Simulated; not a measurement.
**TiH (charge +1): single-point calculation**

System: TiH, charge +1, multiplicity 5.
Method: UKS B2PLYP/def2-TZVPP.

The geometry comes from this level: PBE0-D4/def2-TZVPP.

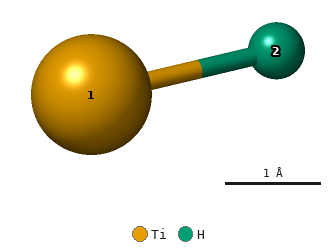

**Figure 1.** The structure as given in the input (ball-and-stick view, seen at a tilt; atoms are numbered from 1 in the order of the input). Sticks mark near contacts. Bond lengths as drawn: H–Ti 2.21 Å.

**Input file**
```yaml
crystal:
  periodic: [false, false, false]
  atoms:
    - { symbol: Ti, position_ang: [1.0e-08, -1.0e-08, -0.32994718] }
    - { symbol: H, position_ang: [-1.0e-08, 1.0e-08, 1.88193718] }
magnetization:
  spin_polarized: true
  initial_magnetization: 4
total_charge: 1
basis:
  gaussian: { orbitals: def2-TZVPP }
hamiltonian:
  xc: { name: B2PLYP }
```

Run on 2 threads of Arm Neoverse V1, 24 GiB of memory available, shared host.

Run as:
```bash
dft run input.yaml --threads 2 --pin off --max-ram 5120MiB --backend cpu --events-out ev --progress --plain --runs-dir out
```

**What the program printed**
```
Engine: dft, aarch64-unknown-linux-gnu
Functional definition: B2PLYP
  parameter a = 0.53
  parameter c = 0.27
  exchange = (1 - a)*b88_x + a*exact_x
  correlation = (1 - c)*lyp_c + c*(mp2_os + mp2_ss)
506 factors; integrals over basis functions are off by at most 1.3e-3 eV
mean field evaluation 1: about -23107.3240 eV, gradient 3.5e1 eV
mean field evaluation 2: about -23107.3876 eV, gradient 3.5e1 eV
mean field evaluation 4: about -23111.7356 eV, gradient 1.6e0 eV
mean field evaluation 8: about -23111.8369 eV, gradient 7.4e-1 eV
mean field evaluation 16: about -23111.8862 eV, gradient 4.6e-2 eV
mean field evaluation 32: about -23112.3533 eV, gradient 2.2e-1 eV
mean field evaluation 64: about -23112.3797 eV, gradient 2.0e-1 eV
mean field -23112.37993375 eV, -849.3642964315 hartree, gradient 2.3e-6 eV, S^2 6.001093; 6 other end points of the search recorded, 0 dependent functions left out
5 core orbitals not correlated: weight in the atoms' cores, before any rotation towards them, 1.000 or more for the frozen orbitals, at most 0.000 for the correlated occupied ones
reference -23112.38007227 eV, -849.3643015221 hartree; 8, 4 occupied and 65, 69 virtual orbitals, 506 factors
second order -8.77783976 eV of doubles, -0.00000000 eV of singles
Total energy: -23114.75008901 eV, -849.4513980306 hartree
```

**Summary**

- outcome: converged
- total energy: −23114.7501 eV
- mean-field energy: −23112.3801 eV
- ⟨S²⟩: 6.001
- SCF solution under orbital rotations: stable
- wall time: 6.9 s (CPU time 13 s)
- peak memory: 0.14 GiB
